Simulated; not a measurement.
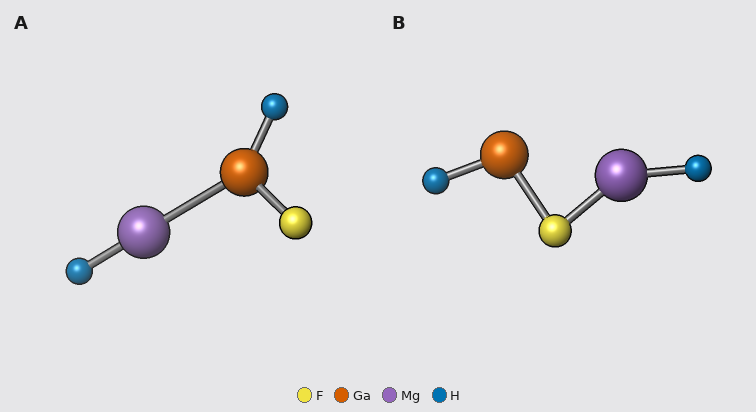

2 stationary structures of one formula. Geometries: PBE0-D4/def2-TZVP. Electronic energies: RHF-CCSD(T) (frozen core)/def2-TZVPP, without zero-point energy. No frequency run is at hand to confirm each as a minimum.

**Rank them by energy, lowest first.**

B is lowest (Cs); A lies 9.6 kcal/mol above it (Cs).

Give E(B) − E(A) in kcal/mol at these levels too: PBE0-D4/def2-TZVPP; B3LYP-D4/def2-TZVPP; r2SCAN-D4/def2-TZVPP; PBE0-D4/def2-TZVP; PBE-D4/def2-TZVPP; RHF-CCSD(T) (frozen core)/def2-TZVPP; ωB97M-V/def2-TZVPP.

| level | E(B) − E(A) (kcal/mol) |
| --- | --- |
| PBE0-D4/def2-TZVPP | −9.7 |
| B3LYP-D4/def2-TZVPP | −11.6 |
| r2SCAN-D4/def2-TZVPP | −11.3 |
| PBE0-D4/def2-TZVP | −9.7 |
| PBE-D4/def2-TZVPP | −10.9 |
| RHF-CCSD(T) (frozen core)/def2-TZVPP | −9.6 |
| ωB97M-V/def2-TZVPP | −11.7 |

Run times: 14 timed runs behind this (inputs of 5 atoms) took 1.1 to 22 s of wall time each (median 2.6 s), on 2 threads of Arm Neoverse V2. The hosts were shared, so the times are rough. The program was a development build.
